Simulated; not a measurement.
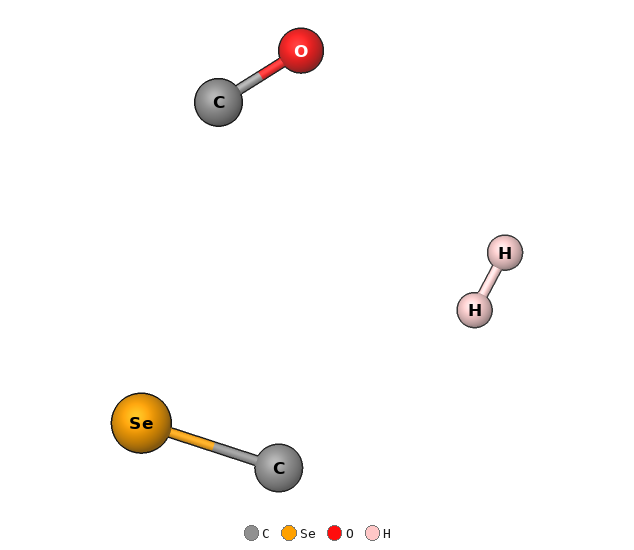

All atoms lie in one plane, which faces the viewer. The geometry was computed by an optimisation with PBE0-D4/def2-TZVP. No frequency run is at hand to confirm it as a minimum.

### List the symmetry elements and name the point group.

It has 1 mirror plane, so the point group is Cs. The group has 2 operations. The geometry is achiral, and symmetry allows a dipole moment.

Run time: the PBE0-D4/def2-TZVP run behind this (6 atoms in its input) needed 31 s on 2 threads of Intel Xeon 6975P-C. The host was shared, and the program was a development build.
